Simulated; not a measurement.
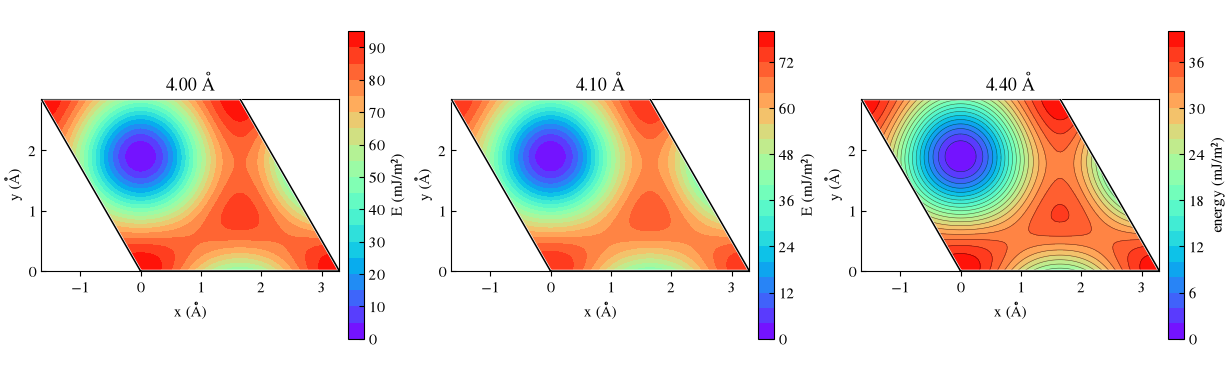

Three maps of one series, each from its own lowest grid point and on its own colour scale; the layer distance changes from map to map. A bilayer of two MgO sheets of the honeycomb type, the upper one turned by 180 degrees about the normal (4 atoms in the cell). The upper layer of a bilayer is slid over the lower one; relaxed at each slide: nothing; the origin of the map has Mg3 above Mg1. Places are given modulo a cell vector. The map is drawn in real space over the plane of the slide. The grid has 6 × 6 points. Energies are in mJ/m², from the lowest grid point. At a held distance the lowest stacking need not be the one that binds best once the distance relaxes. All numbers below come from DFT PBE+D3(BJ), scalar-relativistic, plane waves, PAW. Settings: cutoff 420 eV, k-mesh 9×9×1, gaussian smearing 0.05 eV, no spin polarisation.

In the figure: filled contours, the outline of one cell of the plane. Between grid points the surface is interpolated.

The span runs from the lowest to the highest grid point; passes are read from the interpolated surfaces.

| layer distance | lowest grid point | span (mJ/m²) | easiest pass (mJ/m²) |
| --- | --- | --- | --- |
| 4.00 Å | Mg above O, O above Mg | 94 | 81 |
| 4.10 Å | Mg above O, O above Mg | 76 | 65 |
| 4.40 Å | Mg above O, O above Mg | 40 | 34 |

> One more map of the series was computed, for the layer distance 3.80 Å. What do you expect for it?

A straight line of ln(span) against the layer distance through the 3 maps has the slope −2.2 per Å (a decay length of 0.46 Å) and gives 145 mJ/m² at 3.80 Å. The computed span is 145 mJ/m², below the fit by 0 %. The lowest grid point is Mg above O, O above Mg, as for 4.00 Å, 4.10 Å and 4.40 Å. The easiest pass out of the lowest well is about 124 mJ/m².

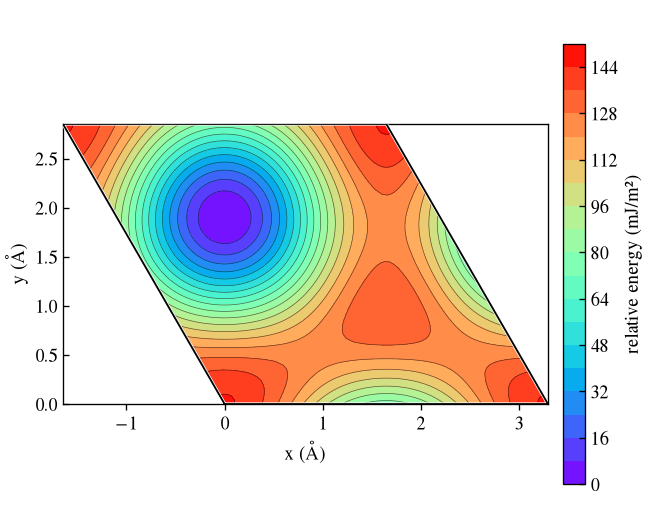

The map for 3.80 Å.

PAW datasets: the set soft_1.

Timing: 4 timed runs behind this (inputs of 4 atoms) took 63 s to 2.8 min of wall time each, on one thread of various Arm Neoverse and Intel Xeon processors. Launch command: `dft run input.yaml --threads 1 --pin off --max-ram 3072MiB --backend cpu --events-out ev --progress --plain --runs-dir out`. The hosts were shared with other jobs. The program was a development build.
